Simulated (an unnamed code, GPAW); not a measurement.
## Ir chain with an Ag atom bridging one bond: current against bias, fitted and tested on a withheld row

System: Ir chain with an Ag atom bridging one bond, 16 Ir and 1 Ag in the cell. Cell as run: a = 9.000, b = 9.000, c = 37.000 Å, angles 90.0, 90.0, 90.0°, 17 atoms.

Method: unnamed-code plane waves; relaxation of the junction with the lead ends held; GPAW LCAO, PAW setups; Landauer transmission from Green's functions with principal layers (ASE), zero bias (GPAW 26.7.0). Settings shared by all rows: DZP basis, PBE, grid spacing 0.2 Å, smearing width 0.1 eV, energies (-2, 2, 0.025) eV, broadening 0.0001 eV, 1×1×2 SCF mesh, 10 k-points along the leads, period 11.5 Å, temperature 300 K. The run had no spin polarisation, so a magnetic state, which chains and small molecules with open shells often have, wasn't tested. Spin-orbit coupling is left out, which matters for the heavy atoms here. The currents use the zero-bias T(E) throughout, which holds only while the bias is small against the distance to the nearest feature.

Current through one cell, from the zero-bias transmission. not self-consistent under bias; the bias window is split evenly.

Results; the value marked ? is withheld:

```tsv
bias (V)	current (μA)
0.1	24.6
0.2	48.6
0.5	117.5
1	244.7
1.5	?
2	495.5
```

**Question.** What current should the row at bias = 1.5 V hold? Fit a suitable law to the other rows.

**Law.** With a transmission fixed at zero bias and a window split evenly, the current is odd in the bias: the first term is the conductance and the next ones follow the change of the transmission across the window. In symbols, I = c1 V + c3 V³ + c5 V⁵, with current in μA.

**Fit.** Least squares on 5 rows gives c1 = 234.442, c3 = 12.344 and c5 = -2.2542.

```tsv
bias (V)	computed	fit	computed − fit
0.1	24.6	23.46	1.14
0.2	48.6	46.99	1.61
0.5	117.5	118.69	-1.19
1	244.7	244.53	0.17
2	495.5	495.50	0.00
```

In this fit the linear term is a conductance of 3.03 G₀ (G₀ = 77.48 μS).

**Prediction.** At bias = 1.5 V the law predicts 376.21 μA. The computed value is 378.4 μA, 2.19 above the prediction (0.6 % of it). The row lies between fitted rows, so this is an interpolation. The miss is 2.1 times the rms residual of the fit, 1.04.

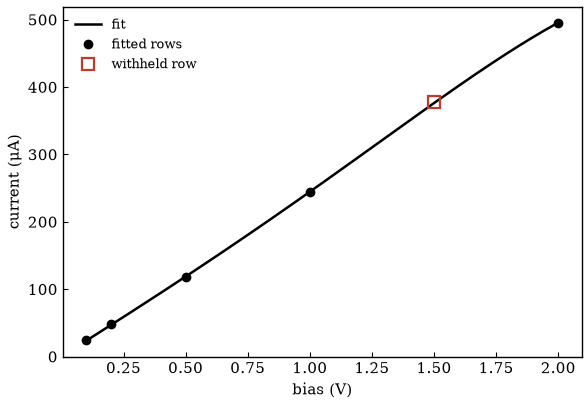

The rows, the fitted law and the withheld row.

The run (GPAW, transmission, PBE, LCAO, AgIr16, 17 atoms, k-mesh 1×1×2, basis dzp, transverse mesh 1×1) took 4.7 min on 1 thread of Intel Xeon Platinum 8375C at 2.90GHz (Ice Lake), shared host.

[Logs are printed without paths, hosts, clocks, repeated set-up lines and the standing remarks that a program may print on its own settings, such as how far it seeks lower states.]

[Hosts, paths, dates, database ids (printed as entryN), source tags and the programs' standing remarks are cut or masked in the printed files.]
